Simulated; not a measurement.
# What other settings do to the phonons of Hf2CF2 monolayer

Which inputs matter for the phonons of Hf2CF2 monolayer, and which break the run?

Main program and level: unnamed code; DFT PBE, scalar-relativistic, plane waves, PAW.

## Step 1: Starting point

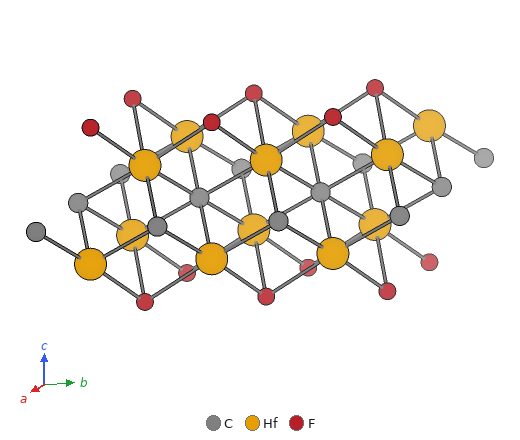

The starting structure, seen slightly off an axis (carbon grey, hafnium orange, fluorine red). 2×3×1 cells are drawn. Some periodic images of atoms are drawn too.

The cell holds 5 atoms: 1 C, 2 Hf and 2 F. Cell: a = 3.275 Å, b = 3.275 Å, c = 33.200 Å, α = 90.0°, β = 90.0°, γ = 120.0°. Vacuum lies along c.

## Step 2: Modes at Γ

The cell comes from relaxations at this level that are not shown. The zone centre comes first: it holds the modes that light can see, as far as symmetry allows. No field response is asked, since the mesh shows no gap.

Contents of input.yaml:

```yaml
crystal:
  lattice:
    - [3.2752131515, 0.0, 0.0]
    - [-1.6376065758, 2.836417792, 0.0]
    - [0.0, 0.0, 33.2]
  atoms:
    - { symbol: C, position: [0.0, 0.0, 0.3012048193] }
    - { symbol: Hf, position: [0.3333333333, 0.6666666667, 0.3373399611] }
    - { symbol: Hf, position: [0.6666666667, 0.3333333333, 0.2650696774] }
    - { symbol: F, position: [0.6666666667, 0.3333333333, 0.3780609713] }
    - { symbol: F, position: [0.3333333333, 0.6666666667, 0.2243486672] }
  periodic: [true, true, false]
kpoints:
  mp_grid: { grid: [12, 12, 1] }
hamiltonian:
  xc: pbe
scf:
  occupations: { method: methfessel_paxton, width: 0.2 }
output:
  eigenvalues: true
phonons:
  method: dfpt
```

Launch:

```console
$ dft run input.yaml --threads 4 --pin off --max-ram 14336MiB --backend cpu --events-out ev --progress --plain --runs-dir out
```

Numbers of over 12 decimals in the logs are rounded to 6 here.

Output:

```text
Warning: crystal.symmetry: narrowed to the stabiliser of the run's FFT grids — unitary ops 12 → 6. A phonons.method: dfpt run fills in the rows of the dynamical matrix that it does not solve by its symmetry operations, which is exact only for operations that map its FFT grids onto themselves: filled in by any other, the frequencies could depend on the order in which like atoms are typed, or, by more than the grids' own error, on where the crystal sits among the grids' points. Excluded: 6 operations. The run can therefore solve more perturbations, solve them on more k-points, or both, and cost more. [rest of the remark cut]
Engine: dft, aarch64-unknown-linux-gnu
Pseudopotentials: kind: paw
Pseudopotential: C, paw, valence charge 4, recommended cutoff 420 eV (normal), C.paw
Pseudopotential: Hf, paw, valence charge 26, recommended cutoff 420 eV (normal), Hf.paw
Pseudopotential: F, paw, valence charge 7, recommended cutoff 420 eV (normal), F.paw
Functional definition: PBE
  parameter kappa = 0.804
  parameter beta = 0.066725
  exchange = pbe_x(kappa = kappa, mu = beta*pi^2/3)
  correlation = pbe_c(beta = beta)
Crystal: 5 atoms, lattice volume = 308.424 Å³
Basis set: ecut = 420 eV, 6159 PW (Γ), exchange–correlation on 48×48×450 points (8 copies of the dense FFT grid, shifted against one another)
Bands: 42, of which v1, the nominal top of the filled ones, is band 35 counted from 1 (34 counted from 0)
Symmetry: 12 space group operations
k-points: 43 of 144 (irreducible under 2 space group operations, time reversal used)
Non-local potential: C, projectors of the file, l = 0: 2, l = 1: 2, l = 2: 1
Non-local potential: Hf, projectors of the file, l = 0: 3, l = 1: 2, l = 2: 2, l = 3: 3
Non-local potential: F, projectors of the file, l = 0: 2, l = 1: 2, l = 2: 1
PAW form: soft (Blöchl's): semilocal exchange-correlation on the pseudo side does not see the compensation charge
PAW one-centre angular grid: C, 110 points (default); XC on 64 Gauss nodes
PAW one-centre angular grid: Hf, 590 points (default); XC on 64 Gauss nodes
PAW one-centre angular grid: F, 110 points (default); XC on 64 Gauss nodes
Initial density: superposition of atomic densities (neutral atoms: chi_scale 0, normalization atom), corrected by the library's trained network
Initial wavefunctions: pseudopotential atomic-orbital guess
Functional: x = pbe(κ = 0.804, μ = 0.219515), c = pbe(β = 0.066725)
SCF iter   1: F=—  HF=-33315.664258 eV  |F-HF|=—  |Δ(HF+E_count)|=         —  Δρ=3.84e-3  dr2=4.37e-2  ethr=1.77e-3  ⟨swp⟩=9.4  Hψ=9588  notcnv=0
preconditioner: auto → LDOS  [metal: Δε(μ)=0.052 eV  Ē_g=17.759 eV  σ=0.200 eV  W_gap=0.22  n_scr=22 (ndim 8)  ℏωp=17.2 eV  f_vac=0.779  D(μ)=1.31/eV (n_scr^D=8)  β→1.0]
SCF iter   2: F=—  HF=-33315.665574 eV  |F-HF|=—  |Δ(HF+E_count)|=   1.32e-3  S|Δr|=    0.00e0  Δρ=3.97e-3  dr2=3.40e-2  ethr=6.24e-5  ⟨swp⟩=3.7  Hψ=5259  notcnv=0  defer=55
SCF iter   3: F=—  HF=-33315.656654 eV  |F-HF|=—  |Δ(HF+E_count)|=   8.92e-3  S|Δr|=    0.00e0  Δρ=5.92e-4  dr2=1.16e-3  ethr=4.86e-5  ⟨swp⟩=2.7  Hψ=3082  notcnv=0  defer=55
SCF iter   4: F=—  HF=-33315.656367 eV  |F-HF|=—  |Δ(HF+E_count)|=   2.88e-4  S|Δr|=    0.00e0  Δρ=1.03e-4  dr2=2.57e-5  ethr=1.66e-6  ⟨swp⟩=4.3  Hψ=4891  notcnv=0  defer=55
SCF iter   5: F=—  HF=-33315.656377 eV  |F-HF|=—  |Δ(HF+E_count)|=   9.73e-6  S|Δr|=    0.00e0  Δρ=5.15e-5  dr2=6.62e-6  ethr=3.68e-8  ⟨swp⟩=3.8  Hψ=4866  notcnv=0  defer=55
SCF iter   6: F=—  HF=-33315.656375 eV  |F-HF|=—  |Δ(HF+E_count)|=   1.44e-6  S|Δr|=    0.00e0  Δρ=1.82e-5  dr2=1.14e-6  ethr=9.45e-9  ⟨swp⟩=2.9  Hψ=3897  notcnv=0  defer=55
SCF iter   7: F=—  HF=-33315.656196 eV  |F-HF|=—  |Δ(HF+E_count)|=   1.79e-4  S|Δr|=    0.00e0  Δρ=7.59e-6  dr2=1.36e-7  ethr=1.63e-9  ⟨swp⟩=3.4  Hψ=4390  notcnv=0  defer=5
SCF iter   8: F=—  HF=-33315.656196 eV  |F-HF|=—  |Δ(HF+E_count)|=   1.93e-7  S|Δr|=    0.00e0  Δρ=1.88e-6  dr2=8.64e-9  ethr=1.95e-10  ⟨swp⟩=3.0  Hψ=3894  notcnv=0  defer=5
SCF iter   9: F=—  HF=-33315.656197 eV  |F-HF|=—  |Δ(HF+E_count)|=   3.90e-8  S|Δr|=    0.00e0  Δρ=6.01e-7  dr2=5.53e-10  ethr=1.23e-11  ⟨swp⟩=3.7  Hψ=3934  notcnv=0  defer=5
SCF iter  10: F=—  HF=-33315.656197 eV  |F-HF|=—  |Δ(HF+E_count)|=   2.01e-8  S|Δr|=    0.00e0  Δρ=1.87e-7  dr2=6.21e-11  ethr=1.00e-12  ⟨swp⟩=3.2  Hψ=4055  notcnv=0  defer=5
SCF iter  11: F=-33315.656197 eV  HF=-33315.656197 eV  |F-HF|=4.37e-11  |Δ(HF+E_count)|=   1.27e-9  S|Δr|=    0.00e0  Δρ=2.68e-8  dr2=8.81e-13  ethr=1.00e-12  ⟨swp⟩=22.2  Hψ=16680  notcnv=0
SCF 1 converged in 11 iterations: F = -33315.656197 eV  dr2 = 8.81e-13
  greatest PAW one-centre occupation: 0.998 electrons in one spin orbital (limit 2), on the Hf atom at site 2 (counted from 0), in its partial waves of l = 0
DFPT response loops at Γ: preconditioner auto → none (partly filled bands, converged f_vac=0.781); β = 0.50; Broyden in place of MSR1
SCF converged after 11 iterations
Stability not checked: this state was not tested for a lower state beside it, because cold or Methfessel-Paxton smearing, or corrected tetrahedra, fill the levels in a way that the test cannot read (fill_not_monotonic; see scf.lower_state_search)
Free energy (F): -33315.656197 eV
Harris-Foulkes:  -33315.656197 eV  (|F-HF|=4.37e-11)
Internal energy: -33315.654307 eV  (E = F + TS)
E sigma→0 (E₀):  -33315.655724 eV
Entropy (-TS):   -0.001889 eV (-0.378 meV/atom)
Fermi energy:    -3.726090 eV
--- Per-component energies (eV) ---
  E_band       = -1484.393118
  E_kinetic    = 1350.802038
  E_local      = -319733.683055  (includes V_loc(G=0)·N_el)
  E_nonlocal   = -2314.791318
  E_hartree    = 158650.496122
  E_xc         = -809.007418
  E_vxc        = -798.490824  (∫ρ·V_xc dr)
  E_paw        = -14353.863428  (= ΣΔE_a)
  E_vpaw       = 2710.773672  (= ΣTr[D̂ρ^β])
  E_aug_tail   = 0.004098  (compensation charges beyond the density's cutoff)
  E_ewald      = 143894.388653
  E_smearing   = -0.001889  (= −TS)
  E_closure    = -0.000000  (closes the sum)
  Σ components = -33315.656197   (vs F -33315.656197, Δ=0.00e0)
--- Band table (eV; the first three rows and the last of 43) ---
  k-point 0: bands = [... 31 lower, -8.5673, -7.1006, -7.1006, -3.4713, -3.4713, -3.0701, -2.2703, -2.1639, ... 3 higher]
  k-point 1: bands = [... 31 lower, -8.4922, -7.3412, -7.1190, -3.7832, -3.3094, -3.0220, -2.0566, -2.0227, ... 3 higher]
  k-point 2: bands = [... 31 lower, -8.3188, -7.8371, -7.1524, -4.3936, -2.8758, -2.8454, -1.9001, -1.6916, ... 3 higher]
  k-point 42: bands = [... 31 lower, -8.6360, -8.0691, -7.5560, -3.7587, -3.7150, -0.7750, -0.7096, -0.6865, ... 3 higher]
  ° read free of the cell's end (the report's vacuum.weakly_bound_levels)
--- Phonons (Γ-DFPT): 10 representative perturbations + reference, on 43 of 144 k-points (Σ response iterations 53) ---
  ASR residual: 3.253e-5 → 0.000e0 eV/Å²; symmetrization residual: 7.736e-6 eV/Å²
  The last average, over the group as it would stand without the narrowing to the FFT grids, took up to 4.992e-7 eV/Å² of the zone centre's force constants
  ASR residual per site (eV/Å²): 3.25e-5 1.95e-5 1.97e-5 1.74e-5 1.80e-5
  Γ frequencies (cm⁻¹): 0.00 0.00 0.00 129.28 129.28 185.20 193.89 193.89 207.06 207.06 385.68 385.81 592.62 661.22 661.22
  non-analytic LO–TO correction: not included (Born effective charges unavailable; polar crystals: no LO–TO splitting at Γ)
```

Run time: 2.8 min. Hardware: 4 threads of Arm Neoverse V2, shared host; peak memory 2 GiB; 11 min of CPU time.

Reading the cycles: dr2 is the Hartree energy of the density residual (eV), the measure of convergence; HF is the Harris–Foulkes estimate of the energy, which meets the free energy F at convergence.

This step gave:

- gap on the k-mesh: 0 eV
- sum-rule residual before enforcement: 3.25e-5 eV/Å²
- point group: -3m
- area per atom: 1.858 Å²
- highest optical mode at the zone centre (no LO-TO term): 661.2 cm⁻¹
- lowest optical zone-centre mode: 129.3 cm⁻¹

Patterns of degenerate modes are one choice out of their space. The modes at Γ (shares of kinetic energy by element, %):

| mode | frequency (cm⁻¹) | symmetry | C % | Hf % | F % |
| --- | --- | --- | --- | --- | --- |
| 1 | 0.0 | acoustic | 3 | 88 | 9 |
| 2 | 0.0 | acoustic | 3 | 88 | 9 |
| 3 | 0.0 | acoustic | 3 | 88 | 9 |
| 4 | 129.3 | Eg | 0 | 96 | 4 |
| 5 | 129.3 | Eg | 0 | 96 | 4 |
| 6 | 185.2 | A1g | 0 | 87 | 13 |
| 7 | 193.9 | Eg | 0 | 4 | 96 |
| 8 | 193.9 | Eg | 0 | 4 | 96 |
| 9 | 207.1 | Eu | 0 | 9 | 91 |
| 10 | 207.1 | Eu | 0 | 9 | 91 |
| 11 | 385.7 | A1g | 0 | 13 | 87 |
| 12 | 385.8 | A2u | 1 | 8 | 90 |
| 13 | 592.6 | A2u | 96 | 4 | 0 |
| 14 | 661.2 | Eu | 97 | 3 | 0 |
| 15 | 661.2 | Eu | 97 | 3 | 0 |

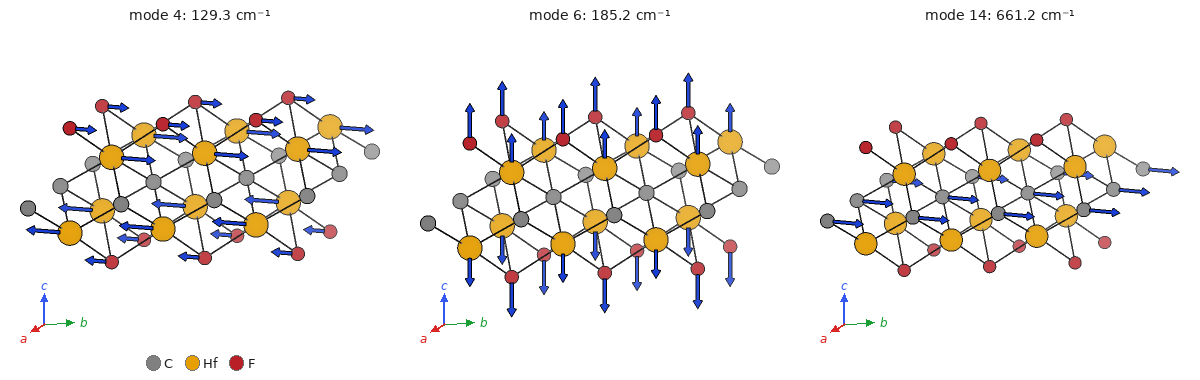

Displacement patterns of modes 4, 6 and 14 at Γ; arrows are exaggerated. 2×3×1 cells are drawn. Some periodic images of atoms are drawn too.

Before it was imposed, the acoustic sum rule was missed by 3.3e-5 eV/Å². Small misses are needed for a sound result but don't prove that mesh and cutoff are converged. The lowest optical mode is real, 129 cm⁻¹.

## Step 3: Phonons on a q mesh

Stability and thermal properties need the whole zone. Linear response on a 4×4×1 q mesh gives force constants as far as a supercell of that size would.

input.yaml, as its differences from that of step 2:

```diff
@@ -22 +22,10 @@
   method: dfpt
+  qmesh: [4, 4, 1]
+  temperatures: { t_max: 1000, t_step: 50 }
+  qpath:
+    path:
+      - [0.0, 0.0, 0.0]
+      - [0.5, 0.0, 0.0]
+      - [0.33333333, 0.33333333, 0.0]
+      - [0.0, 0.0, 0.0]
+    npoints: 10
```

Output:

```text
[...]
Crystal: 5 atoms, lattice volume = 308.424 Å³
Basis set: ecut = 420 eV, 6159 PW (Γ), exchange–correlation on 48×48×450 points (8 copies of the dense FFT grid, shifted against one another)
Bands: 42, of which v1, the nominal top of the filled ones, is band 35 counted from 1 (34 counted from 0)
Symmetry: 12 space group operations
k-points: 19 of 144 (irreducible under 6 space group operations, time reversal used)
[...]
SCF iter   1: F=—  HF=-33315.664737 eV  |F-HF|=—  |Δ(HF+E_count)|=         —  Δρ=3.81e-3  dr2=4.31e-2  ethr=1.77e-3  ⟨swp⟩=9.8  Hψ=4317  notcnv=0
[...]
SCF iter  11: F=-33315.656197 eV  HF=-33315.656197 eV  |F-HF|=1.46e-10  |Δ(HF+E_count)|=  7.86e-10  S|Δr|=    0.00e0  Δρ=2.10e-8  dr2=6.16e-13  ethr=1.00e-12  ⟨swp⟩=21.8  Hψ=7370  notcnv=0
SCF 1 converged in 11 iterations: F = -33315.656197 eV  dr2 = 6.16e-13
[...]
phonons: the bands overlap, so this run is a metal and interpolates without the dipole-dipole term. If the crystal is really an insulator or semiconductor, its LO-TO splitting is missing
NSCF: frozen V_eff on 19 k-points
WARN: eigensolver did not converge (k=1): 1 band(s) unlocked after 2 eigensolves, warm-restarted (20 sweeps on the last) at ethr=2.05e-12 eV (storage-precision floor; scheduled 1.00e-12 eV) (lowest unlocked band 41, counted from 0; max residual 7.03e-6 eV among the unlocked bands, 7.03e-6 eV over every band; other slots of this pass that fall short are told together in one closing line; warning suppressed until the next SCF loop or pass starts)
WARN: eigensolver did not converge in 5 slots of this pass, the one above among them; of largest residual over every band (k=4): 1 band(s) unlocked (lowest unlocked band 41, counted from 0; max residual 5.08e-3 eV among the unlocked bands, 5.08e-3 eV over every band); of lowest unlocked band (k=1): band 41
[...]
DFPT response loops at q = (0, 0, 0) (fractional): preconditioner auto → none (partly filled bands, converged f_vac=0.781); β = 0.50; Broyden in place of MSR1
[...]
SCF converged after 11 iterations
[...]
Free energy (F): -33315.656197 eV
[...]
Internal energy: -33315.654307 eV  (E = F + TS)
E sigma→0 (E₀):  -33315.655724 eV
Entropy (-TS):   -0.001889 eV (-0.378 meV/atom)
Fermi energy:    -3.726090 eV
[...]
--- Band table (eV; the first three rows and the last of 19) ---
  k-point 0: bands = [... 31 lower, -8.5673, -7.1006, -7.1006, -3.4713, -3.4713, -3.0701, -2.2703, -2.1639, ... 3 higher]
  k-point 1: bands = [... 31 lower, -8.4922, -7.3412, -7.1190, -3.7832, -3.3094, -3.0220, -2.0566, -2.0227, ... 3 higher]
  k-point 2: bands = [... 31 lower, -8.3188, -7.8371, -7.1524, -4.3936, -2.8758, -2.8454, -1.9001, -1.6916, ... 3 higher]
  k-point 18: bands = [... 31 lower, -8.4843, -8.4843, -7.4574, -3.2619, -2.4846, -2.4846, -0.7521, -0.1630, ... 3 higher]
  ° read free of the cell's end (the report's vacuum.weakly_bound_levels)
--- Phonons (Γ-DFPT): 10 representative perturbations + reference (Σ response iterations 51) ---
  ASR residual: 2.212e-5 → 0.000e0 eV/Å²; symmetrization residual: 3.143e-6 eV/Å²
[...]
ASR residual per site (eV/Å²): 2.21e-5 1.34e-5 1.50e-5 1.55e-5 1.76e-5
[...]
--- Phonons (arbitrary-q DFPT): 4 irreducible q on the 4×4×1 mesh ---
  q = [0.0000, 0.0000, 0.0000] (star 1, of the zone-centre solve; hermiticity 2.54e-7, symmetrization 8.28e-11, taken by the last average 3.59e-8): -0.00 0.00 0.00 129.28 129.28 185.20 193.89 193.89 207.06 207.06 385.68 385.81 592.62 661.22 661.22
  q = [0.0000, 0.2500, 0.0000] (star 6, 15 solved perturbations on 78 of 144 k-point pairs; hermiticity 2.36e-7, symmetrization 2.56e-10, taken by the last average 4.87e-8): 65.79 82.97 122.16 130.30 150.29 178.70 201.92 206.55 207.34 209.14 347.57 350.64 582.99 662.54 669.86
[...]
q = [0.2500, 0.2500, 0.0000] (star 6, 10 solved perturbations in 1110 linear systems a pass and spin channel, the states on 144 of 144 k-point pairs; hermiticity 1.25e-7, symmetrization 6.77e-11, taken by the last average 4.99e-7): 115.94 129.34 130.98 143.09 153.35 161.89 196.05 197.85 217.36 222.35 322.60 326.65 584.81 636.27 651.59
  sum rule: each row above includes the acoustic sum rule's correction from the zone centre's row sums; it moved no ω² by more than (0.71 cm⁻¹)²
  mesh force constants: q→R imaginary residual 3.49e-18; ASR residual 2.212e-5 → 0.000e0 eV/Å²; symmetrization residual 1.421e-14 eV/Å²
  interpolated dispersion: 31 rows × 15 modes
  density of states and harmonic sums: on the 24×24×1 q-mesh, interpolated from the force constants of a 4×4×1 supercell (no non-analytic term)
  largest difference from the sums on the solved wave vectors: F 4.56e-2 eV, S 5.95e-5 and C_V 1.39e-5 eV/K
  zero-point energy: 0.257629 eV/cell   skipped modes (ω ≤ 0): 5, of them read as no rigid motion or as one in doubt: 2 (2.083e-2 modes/cell left out, lowest -4.93 cm⁻¹)   left out of the sums: 1.74e-3 of the cell's modes: C_V's classical limit lies that fraction below 3 k_B per atom; for a crystal, a wire or a layer, F and S can be off by more, and a phonons.interpolated_qmesh denser along its periods is the remedy for the sampling
```

The job ended after 20 min (4 threads; peak memory 4 GiB).

Numbers from this step:

| Item | Value |
| --- | --- |
| sum-rule residual before enforcement | 2.21e-5 eV/Å² |
| lowest frequency on the path | -5.365 cm⁻¹ |
| highest frequency on the path or at a solved wavevector | 670 cm⁻¹ |
| lowest mode on the q mesh (acoustic modes at Γ apart) | 53.21 cm⁻¹ |

Frequencies (cm⁻¹) solved at each irreducible wavevector; negative means imaginary. Frequencies by wavevector, by row:

| q in reciprocal lattice units | star | mode 1 | mode 2 | mode 3 | mode 4 | mode 13 | mode 14 | mode 15 |
| --- | --- | --- | --- | --- | --- | --- | --- | --- |
| 0 0 0 | 1 | 0 | 0 | 0 | 129.3 | 592.6 | 661.2 | 661.2 |
| 0 0.25 0 | 6 | 65.8 | 83 | 122.2 | 130.3 | 583 | 662.5 | 669.9 |
| 0 -0.5 0 | 3 | 53.2 | 122.2 | 132.3 | 135.2 | 589 | 622.2 | 658.9 |
| 0.25 0.25 0 | 6 | 115.9 | 129.3 | 131 | 143.1 | 584.8 | 636.3 | 651.6 |

Symmetry leaves 4 wavevectors to solve. The lowest mode among them, the acoustic zeros apart, lies at q = (0, -0.5, 0) and is real, 53.2 cm⁻¹. Between them the interpolated path dips to 5i cm⁻¹.

[end of part 1 of 2]

[Logs are printed without paths, hosts, clocks, repeated set-up lines and the standing remarks that a program may print on its own settings, such as how far it seeks lower states.]

[Hosts, paths, dates, database ids (printed as entryN), source tags and the programs' standing remarks are cut or masked in the printed files.]
